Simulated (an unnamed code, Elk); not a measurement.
# Optical response of LiTaO2 (model structure)

Aim: the dielectric function of LiTaO2 (model structure), and the optical constants that follow from it. The cell was made here by substitution or stacking, whether or not such a phase is known. It was built so: All S replaced by O and V replaced by Ta in the P-3m1 structure of LiVS2. The cell is first relaxed with the unnamed code.

Program: Elk 11.2.3 (patched build). Level of theory: DFT, PBE, all-electron APW+lo, Dirac cores, scalar-relativistic bands, independent-particle optical response without local fields. Results are calculated unless marked as measured.

### Step 1. The structure

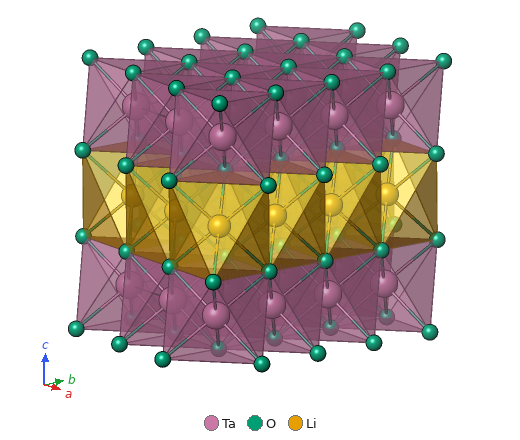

Start, viewed slightly off an axis; tantalum pink, oxygen teal, lithium orange. 2×3×1 cells are drawn. Some periodic images of atoms are drawn too.

### Step 2. Relaxation

Spectra hang on bond lengths, so the cell is first brought to its minimum.

This step: DFT, PBE, plane-wave PAW, default files, scalar-relativistic, relaxation (unnamed code).

input.yaml

```yaml
crystal:
  lattice:
    - [3.0023397798, 0.0, 0.0]
    - [-1.5011698899, 2.6001025201, 0.0]
    - [0.0, 0.0, 5.45178291]
  atoms:
    - { symbol: Ta, position: [0.0, 0.0, 0.0] }
    - { symbol: O, position: [0.6666666667, 0.3333333333, 0.765] }
    - { symbol: O, position: [0.3333333333, 0.6666666667, 0.235] }
    - { symbol: Li, position: [0.0, 0.0, 0.5] }
kpoints:
  mp_grid: { grid: [9, 9, 4] }
scf:
  occupations: { method: fermi_dirac, width: 0.05 }
hamiltonian:
  xc: pbe
output:
  forces: true
  stress: true
relax:
  f_tol: 0.02
  max_steps: 50
  cell: {}
```

Started as:

```bash
$ dft run input.yaml --threads 4 --pin off --max-ram 8192MiB --backend cpu --events-out ev --progress --plain --runs-dir out
```

Numbers of over 12 decimals in the logs are rounded to 6 here.

The program printed:

```text
Engine: dft, aarch64-unknown-linux-gnu
Pseudopotentials: kind: paw
Pseudopotential: Ta, paw, valence charge 13, recommended cutoff 420 eV (normal), Ta.paw
Pseudopotential: O, paw, valence charge 6, recommended cutoff 420 eV (normal), O.paw
Pseudopotential: Li, paw, valence charge 3, recommended cutoff 420 eV (normal), Li.paw
Functional definition: PBE
  parameter kappa = 0.804
  parameter beta = 0.066725
  exchange = pbe_x(kappa = kappa, mu = beta*pi^2/3)
  correlation = pbe_c(beta = beta)
Crystal: 4 atoms, lattice volume = 42.559 Å³
Basis set: ecut = 420 eV, 823 PW (Γ), exchange–correlation on 48×48×80 points (8 copies of the dense FFT grid, shifted against one another)
Bands: 18, of which v1, the nominal top of the filled ones, is band 14 counted from 1 (13 counted from 0)
Symmetry: 12 space group operations
Space group: P-3m1 (ITA 164), of the structure as read, at distance tolerance 3.5e-5 Å
k-points: 43 of 324
Non-local potential: Ta, projectors of the file, l = 0: 3, l = 1: 2, l = 2: 2, l = 3: 1
Non-local potential: O, projectors of the file, l = 0: 2, l = 1: 2, l = 2: 1
Non-local potential: Li, projectors of the file, l = 0: 3, l = 1: 2, l = 2: 1
PAW form: soft (Blöchl's): semilocal exchange-correlation on the pseudo side does not see the compensation charge
PAW one-centre angular grid: Ta, 590 points (default); XC on 64 Gauss nodes
PAW one-centre angular grid: O, 110 points (default); XC on 64 Gauss nodes
PAW one-centre angular grid: Li, 110 points (default); XC on 64 Gauss nodes
Initial density: superposition of atomic densities (neutral atoms: chi_scale 0, normalization atom), corrected by the library's trained network
Initial wavefunctions: pseudopotential atomic-orbital guess
Functional: x = pbe(κ = 0.804, μ = 0.219515), c = pbe(β = 0.066725)
SCF iter   1: F=—  HF=-11274.917610 eV  |F-HF|=—  |Δ(HF+E_count)|=         —  Δρ=5.53e-3  dr2=6.01e-3  ethr=1.77e-3  ⟨swp⟩=5.8  Hψ=3806  notcnv=0
preconditioner: auto → Kerker (q_TF=auto, 2.544 Å⁻¹)  [metal: Δε(μ)=0.044 eV  Ē_g=11.809 eV  σ=0.050 eV  W_gap=0.21  n_scr=10 (ndim 8)  ℏωp=24.1 eV  f_vac=0.009  D(μ)=1.51/eV (n_scr^D=10)]
SCF iter   2: F=—  HF=-11274.917459 eV  |F-HF|=—  |Δ(HF+E_count)|=   1.51e-4  Δρ=2.73e-3  dr2=9.56e-4  ethr=2.15e-5  ⟨swp⟩=1.7  Hψ=1270  notcnv=0
SCF iter   3: F=—  HF=-11274.917817 eV  |F-HF|=—  |Δ(HF+E_count)|=   3.58e-4  Δρ=9.48e-4  dr2=2.17e-4  ethr=3.42e-6  ⟨swp⟩=2.8  Hψ=1200  notcnv=0
SCF iter   4: F=—  HF=-11274.917887 eV  |F-HF|=—  |Δ(HF+E_count)|=   7.04e-5  Δρ=2.06e-4  dr2=1.67e-5  ethr=7.76e-7  ⟨swp⟩=2.0  Hψ=1052  notcnv=0
SCF iter   5: F=—  HF=-11274.917902 eV  |F-HF|=—  |Δ(HF+E_count)|=   1.49e-5  Δρ=4.26e-5  dr2=2.06e-6  ethr=5.96e-8  ⟨swp⟩=2.0  Hψ=1074  notcnv=0
SCF iter   6: F=—  HF=-11274.917902 eV  |F-HF|=—  |Δ(HF+E_count)|=   1.65e-7  Δρ=1.43e-5  dr2=2.26e-7  ethr=7.37e-9  ⟨swp⟩=2.1  Hψ=1046  notcnv=0
SCF iter   7: F=-11274.917902 eV  HF=-11274.917902 eV  |F-HF|=2.01e-9  |Δ(HF+E_count)|=   4.58e-8  Δρ=4.38e-6  dr2=1.78e-8  ethr=3.57e-10  ⟨swp⟩=4.4  Hψ=2470  notcnv=0
SCF 1 converged in 7 iterations: F = -11274.917902 eV  dr2 = 1.78e-8
  greatest PAW one-centre occupation: 1.000 electrons in one spin orbital (limit 2), on the Li atom at site 3 (counted from 0), in its partial waves of l = 0
relax step   1: F+E_penalty+E_count = -11274.91790200 eV  Δ(F+E_penalty+E_count) = +0.000e0 eV  max|allowed force component| = 1.438e0 eV/Å  Δτ_max = 0.0000 Å  P = -3.796 GPa  Ω = 42.559 Å³  (7 SCF iters, dr2 threshold 1.00e-7 eV, accepted)
Crystal: 4 atoms, lattice volume = 40.160 Å³
Basis set: ecut = 420 eV, 799 PW (Γ), exchange–correlation on 48×48×80 points (8 copies of the dense FFT grid, shifted against one another)
Initial density: handed on by an earlier stage of this run
Initial wavefunctions: those handed on with the density
iter 1 solved again at ethr=5.19e-4 eV; its pass at ethr=3.10e-3 eV (dr2=1.45e-1 eV) is discarded
SCF iter   1: F=—  HF=-11275.361387 eV  |F-HF|=—  |Δ(HF+E_count)|=         —  Δρ=1.73e-2  dr2=1.45e-1  ethr=5.19e-4  ⟨swp⟩=1.0  Hψ=5274  notcnv=0
preconditioner: auto → Kerker (q_TF=auto, 2.569 Å⁻¹)  [metal: Δε(μ)=0.037 eV  Ē_g=11.603 eV  σ=0.050 eV  W_gap=0.18  n_scr=10 (ndim 8)  ℏωp=24.9 eV  f_vac=0.000  D(μ)=0.81/eV (n_scr^D=2)]
SCF iter   2: F=—  HF=-11275.337110 eV  |F-HF|=—  |Δ(HF+E_count)|=   2.43e-2  Δρ=9.19e-3  dr2=4.43e-2  ethr=5.19e-4  ⟨swp⟩=2.0  Hψ=972  notcnv=0
SCF iter   3: F=—  HF=-11275.326994 eV  |F-HF|=—  |Δ(HF+E_count)|=   1.01e-2  Δρ=4.51e-3  dr2=1.42e-2  ethr=1.58e-4  ⟨swp⟩=2.4  Hψ=1276  notcnv=0
SCF iter   4: F=—  HF=-11275.324043 eV  |F-HF|=—  |Δ(HF+E_count)|=   2.95e-3  Δρ=1.12e-3  dr2=9.91e-4  ethr=5.07e-5  ⟨swp⟩=2.6  Hψ=1078  notcnv=0
SCF iter   5: F=—  HF=-11275.323874 eV  |F-HF|=—  |Δ(HF+E_count)|=   1.69e-4  Δρ=2.64e-4  dr2=7.02e-5  ethr=3.54e-6  ⟨swp⟩=2.2  Hψ=1078  notcnv=0
SCF iter   6: F=—  HF=-11275.323830 eV  |F-HF|=—  |Δ(HF+E_count)|=   4.37e-5  Δρ=8.74e-5  dr2=7.77e-6  ethr=2.51e-7  ⟨swp⟩=2.1  Hψ=1059  notcnv=0
SCF iter   7: F=-11275.323829 eV  HF=-11275.323829 eV  |F-HF|=9.85e-8  |Δ(HF+E_count)|=   9.78e-7  Δρ=2.73e-5  dr2=3.19e-7  ethr=1.43e-9  ⟨swp⟩=3.3  Hψ=3183  notcnv=0
SCF 2 converged in 7 iterations: F = -11275.323829 eV  dr2 = 3.19e-7
relax step   2: F+E_penalty+E_count = -11275.32382932 eV  Δ(F+E_penalty+E_count) = -4.059e-1 eV  max|allowed force component| = 4.486e-2 eV/Å  Δτ_max = 0.0895 Å  P = -1.973 GPa  Ω = 40.160 Å³  energy of the carried Pulay correction = +9.142e-3 eV  (7 SCF iters, dr2 threshold 4.00e-7 eV, accepted)
Crystal: 4 atoms, lattice volume = 39.393 Å³
iter 1 solved again at ethr=4.05e-6 eV; its pass at ethr=3.10e-3 eV (dr2=1.13e-3 eV) is discarded
SCF iter   1: F=—  HF=-11275.340592 eV  |F-HF|=—  |Δ(HF+E_count)|=         —  Δρ=2.74e-3  dr2=1.15e-3  ethr=4.05e-6  ⟨swp⟩=1.6  Hψ=4947  notcnv=0
preconditioner: auto → Kerker (q_TF=auto, 2.577 Å⁻¹)  [metal: Δε(μ)=0.030 eV  Ē_g=11.767 eV  σ=0.050 eV  W_gap=0.15  n_scr=10 (ndim 8)  ℏωp=25.1 eV  f_vac=0.000  D(μ)=0.77/eV (n_scr^D=2)]
SCF iter   2: F=—  HF=-11275.340405 eV  |F-HF|=—  |Δ(HF+E_count)|=   1.86e-4  Δρ=1.42e-3  dr2=3.39e-4  ethr=4.05e-6  ⟨swp⟩=2.1  Hψ=1029  notcnv=0
SCF iter   3: F=—  HF=-11275.340388 eV  |F-HF|=—  |Δ(HF+E_count)|=   1.68e-5  Δρ=5.07e-4  dr2=6.33e-5  ethr=1.21e-6  ⟨swp⟩=2.7  Hψ=1298  notcnv=0
SCF iter   4: F=—  HF=-11275.340390 eV  |F-HF|=—  |Δ(HF+E_count)|=   1.17e-6  Δρ=1.14e-4  dr2=4.55e-6  ethr=2.26e-7  ⟨swp⟩=2.0  Hψ=1071  notcnv=0
SCF iter   5: F=-11275.340393 eV  HF=-11275.340393 eV  |F-HF|=1.33e-7  |Δ(HF+E_count)|=   3.17e-6  Δρ=2.18e-5  dr2=1.86e-7  ethr=1.43e-9  ⟨swp⟩=3.2  Hψ=3151  notcnv=0
SCF 3 converged in 5 iterations: F = -11275.340393 eV  dr2 = 1.86e-7
relax step   3: F+E_penalty+E_count = -11275.34039293 eV  Δ(F+E_penalty+E_count) = -1.656e-2 eV  max|allowed force component| = 7.469e-4 eV/Å  Δτ_max = 0.0221 Å  P = -0.077 GPa  Ω = 39.393 Å³  energy of the carried Pulay correction = +1.218e-2 eV  (5 SCF iters, dr2 threshold 4.00e-7 eV, accepted)
[...]
relax step   4: F+E_penalty+E_count = -11275.34058557 eV  Δ(F+E_penalty+E_count) = -1.926e-4 eV  max|allowed force component| = 6.423e-3 eV/Å  Δτ_max = 0.0007 Å  P = +0.060 GPa  Ω = 39.378 Å³  energy of the carried Pulay correction = +1.224e-2 eV  (4 SCF iters, dr2 threshold 4.00e-7 eV, accepted)
[...]
relax step   5: F+E_penalty+E_count = -11275.34052781 eV  Δ(F+E_penalty+E_count) = +5.776e-5 eV  max|allowed force component| = 2.475e-3 eV/Å  Δτ_max = 0.0005 Å  P = +0.019 GPa  Ω = 39.395 Å³  energy of the carried Pulay correction = +1.217e-2 eV  (4 SCF iters, dr2 threshold 3.59e-8 eV, accepted)
[...]
relax step   6: F+E_penalty+E_count = -11275.33484639 eV  Δ(F+E_penalty+E_count) = +5.681e-3 eV  max|allowed force component| = 2.642e-3 eV/Å  Δτ_max = 0.0000 Å  P = -0.301 GPa  Ω = 39.395 Å³  stress off target by 4.33e-1 GPa  SCF on the basis re-selected at this cell (its energy is not comparable with the rows above)  (7 SCF iters)
[...]
relax step   7: F+E_penalty+E_count = -11275.33522863 eV  Δ(F+E_penalty+E_count) = -3.822e-4 eV  max|allowed force component| = 3.218e-3 eV/Å  Δτ_max = 0.0006 Å  P = +0.041 GPa  Ω = 39.322 Å³  energy of the carried Pulay correction = +2.906e-4 eV  (4 SCF iters, dr2 threshold 4.00e-7 eV, accepted)
iter 1 solved again at ethr=9.79e-8 eV; its pass at ethr=3.10e-3 eV (dr2=2.74e-5 eV) is discarded
SCF iter   1: F=—  HF=-11275.335049 eV  |F-HF|=—  |Δ(HF+E_count)|=         —  Δρ=2.36e-5  dr2=2.93e-7  ethr=9.79e-8  ⟨swp⟩=3.2  Hψ=5608  notcnv=0
preconditioner: auto → Kerker (q_TF=auto, 2.578 Å⁻¹)  [metal: Δε(μ)=0.126 eV  Ē_g=11.791 eV  σ=0.050 eV  W_gap=0.43  n_scr=10 (ndim 8)  ℏωp=25.1 eV  f_vac=0.000  D(μ)=0.76/eV (n_scr^D=2)]
SCF iter   2: F=—  HF=-11275.335013 eV  |F-HF|=—  |Δ(HF+E_count)|=   3.61e-5  Δρ=1.53e-5  dr2=2.18e-7  ethr=1.05e-9  ⟨swp⟩=2.0  Hψ=1326  notcnv=0
SCF iter   3: F=—  HF=-11275.335013 eV  |F-HF|=—  |Δ(HF+E_count)|=   3.19e-8  Δρ=7.24e-6  dr2=3.98e-8  ethr=7.78e-10  ⟨swp⟩=2.0  Hψ=1052  notcnv=0
SCF iter   4: F=—  HF=-11275.335013 eV  |F-HF|=—  |Δ(HF+E_count)|=   1.90e-9  Δρ=5.32e-6  dr2=8.58e-9  ethr=1.42e-10  ⟨swp⟩=2.0  Hψ=1074  notcnv=0
SCF iter   5: F=—  HF=-11275.335013 eV  |F-HF|=—  |Δ(HF+E_count)|=   1.63e-9  Δρ=1.02e-6  dr2=6.17e-10  ethr=3.06e-11  ⟨swp⟩=2.0  Hψ=1111  notcnv=0
SCF iter   6: F=-11275.335013 eV  HF=-11275.335013 eV  |F-HF|=2.18e-11  |Δ(HF+E_count)|=  1.09e-10  Δρ=3.00e-7  dr2=3.95e-11  ethr=1.00e-12  ⟨swp⟩=3.2  Hψ=3183  notcnv=0
SCF 8 converged in 6 iterations: F = -11275.335013 eV  dr2 = 3.95e-11
relax step   8: F+E_penalty+E_count = -11275.33501328 eV  Δ(F+E_penalty+E_count) = +2.153e-4 eV  max|allowed force component| = 3.269e-3 eV/Å  Δτ_max = 0.0000 Å  P = +0.034 GPa  Ω = 39.322 Å³  stress off target by 3.71e-2 GPa  SCF on the basis re-selected at this cell (its energy is not comparable with the rows above)  (6 SCF iters)
basis re-selected at this cell: Δ(F+E_penalty+E_count) = +2.153e-4 eV, ΔP = -0.007 GPa vs the last step (what re-selecting the basis moved, of the pressure what is left beyond the Pulay correction that the steps carried, after the strain that the cell walked since its last selection, with what the two solves' SCF thresholds leave and, on support functions, any second-order correction that the steps lacked; it is no m [...]
SCF converged after 6 iterations
Free energy (F): -11275.335013 eV
Harris-Foulkes:  -11275.335013 eV  (|F-HF|=2.18e-11)
Internal energy: -11275.329127 eV  (E = F + TS)
E sigma→0 (E₀):  -11275.332070 eV
Entropy (-TS):   -0.005887 eV (-1.472 meV/atom)
Fermi energy:    13.400181 eV
--- Per-component energies (eV) ---
  E_band       = -211.635245
  E_kinetic    = 742.216949
  E_local      = -1546.416387  (includes V_loc(G=0)·N_el)
  E_nonlocal   = 77.669275
  E_hartree    = 560.627872
  E_xc         = -378.668838
  E_vxc        = -408.790896  (∫ρ·V_xc dr)
  E_paw        = -8734.121815  (= ΣΔE_a)
  E_vpaw       = -197.574928  (= ΣTr[D̂ρ^β])
  E_aug_tail   = 0.004968  (compensation charges beyond the density's cutoff)
  E_ewald      = -1996.641151
  E_smearing   = -0.005887  (= −TS)
  E_closure    = -0.000000  (closes the sum)
  Σ components = -11275.335013   (vs F -11275.335013, Δ=0.00e0)
--- Forces (eV/Å), atoms counted from 1 ---
  atom   1  Ta    -0.00000000    -0.00000000     0.00000000
  atom   2  O      0.00000000     0.00000000    -0.00326940
  atom   3  O      0.00000000    -0.00000000     0.00326940
  atom   4  Li     0.00000000     0.00000000     0.00000000
  max |Σ_I F_I| component: 8.30e-31 eV/Å
--- Stress (GPa, compression-positive) ---
        0.037072       0.000000      -0.000000
        0.000000       0.037072      -0.000000
       -0.000000      -0.000000       0.026728
  P = ⅓ Tr σ = 0.0336 GPa (0.336 kbar)
--- Relaxed structure (6 steps of the walk, 6 accepted, 2 SCFs on fresh bases) ---
  F+E_penalty+E_count = -11275.33501328 eV   max|allowed force component| = 3.269e-3 eV/Å   (the final SCF, on the basis selected at the relaxed cell)
  cell:  # Å, volume = 39.3216 Å³
    - [2.853370, 0.0, 0]
    - [-1.426685, 2.471091, 0]
    - [0, 0, 5.576785]
  atoms:
    - { symbol: Ta, position: [0, 0, 0.0] }
    - { symbol: O, position: [0.666667, 0.333333, 0.744626] }
    - { symbol: O, position: [0.333333, 0.666667, 0.255374] }
    - { symbol: Li, position: [0, 0, 0.5] }
```

Elapsed: 4.5 s, on 4 threads of Arm Neoverse V1, shared host; peak memory 0.36 GiB.

Relaxation path:

| step | energy less that of the first step (eV) | largest force component (eV/Å) | pressure (GPa) | volume (Å³) |
| --- | --- | --- | --- | --- |
| 1 | 0.0000 | 1.4380 | -3.80 | 42.56 |
| 2 | -0.4059 | 0.0449 | -1.97 | 40.16 |
| 3 | -0.4225 | 0.0007 | -0.08 | 39.39 |
| 4 | -0.4227 | 0.0064 | 0.06 | 39.38 |
| 5 | -0.4226 | 0.0025 | 0.02 | 39.40 |
| 6* | -0.4169 | 0.0026 | -0.30 | 39.40 |
| 7 | -0.4173 | 0.0032 | 0.04 | 39.32 |
| 8* | -0.4171 | 0.0033 | 0.03 | 39.32 |

Relaxation steps marked * repeat the geometry before them on a plane-wave basis chosen anew for their cell, so energy and pressure can jump there.

The run keeps the 12 symmetry operations that it works with, so distortions that break them were not tested.

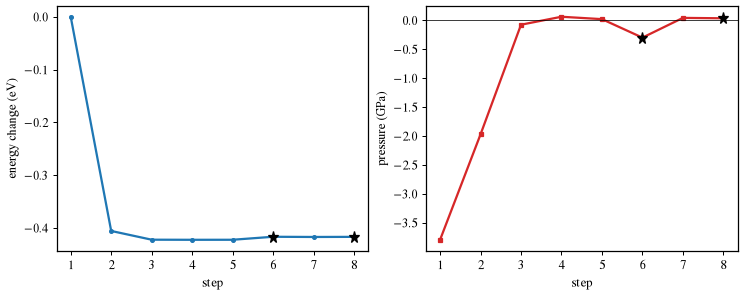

Energy and pressure along the relaxation. Stars mark steps on a basis chosen anew.

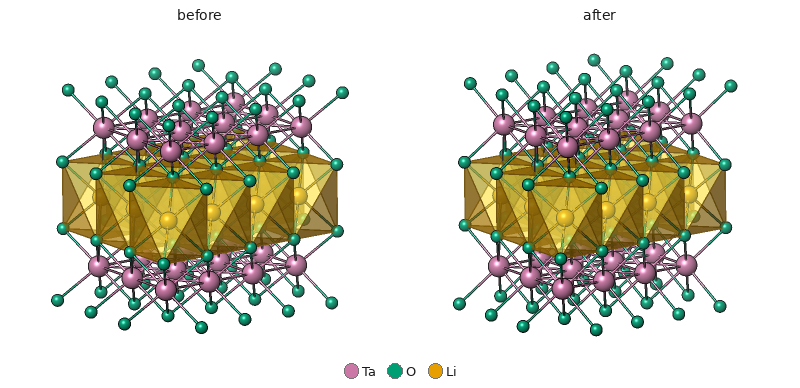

The structure before and after the relaxation, drawn at the same scale.

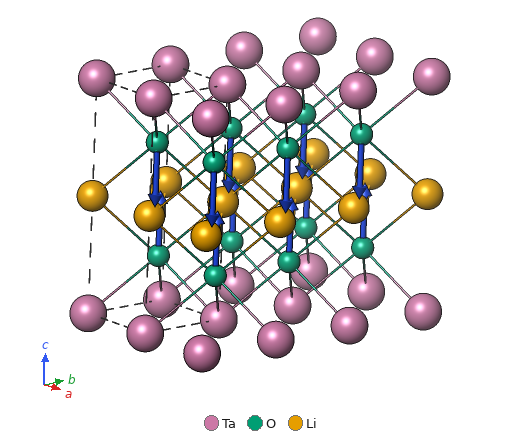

Displacements in the relaxation, exaggerated, measured against the changing cell; the longest in the cell stands for 0.11 Å. Bonds to atoms that aren't drawn are left out. 2×3×1 cells are drawn. Some periodic images of atoms are drawn too.

| conventional cell, symmetrised | before | after | change |
| --- | --- | --- | --- |
| a (Å) | 3.002 | 2.853 | -5.0 % |
| b (Å) | 3.002 | 2.853 | -5.0 % |
| c (Å) | 5.452 | 5.577 | +2.3 % |
| volume (Å³/atom) | 10.64 | 9.83 | -7.6 % |

The atoms that moved most (Å, as changes of fractional coordinates times the final cell):

| atom | dx | dy | dz | length |
| --- | --- | --- | --- | --- |
| O3 | 0.000 | 0.000 | 0.114 | 0.114 |
| O2 | 0.000 | 0.000 | -0.114 | 0.114 |

The relaxed structure:

```xyz
4
Lattice="2.8534 0.0000 0.0000 -1.4267 2.4711 0.0000 0.0000 0.0000 5.5768" Properties=species:S:1:pos:R:3 pbc="T T T"
Ta    0.0000    0.0000    0.0000
O     1.4267    0.8237    4.1526
O     0.0000    1.6474    1.4242
Li    0.0000    0.0000    2.7884
```

The relaxation ends with a largest force component of 0.0033 eV/Å and a pressure of 0.03 GPa.

[end of part 1 of 2]

[Machine, clock and banner lines and Python warnings are left out of the logs.]

[Logs are printed without paths, hosts, clocks, repeated set-up lines and the standing remarks that a program may print on its own settings, such as how far it seeks lower states.]

[Hosts, paths, dates, database ids (printed as entryN), source tags and the programs' standing remarks are cut or masked in the printed files.]
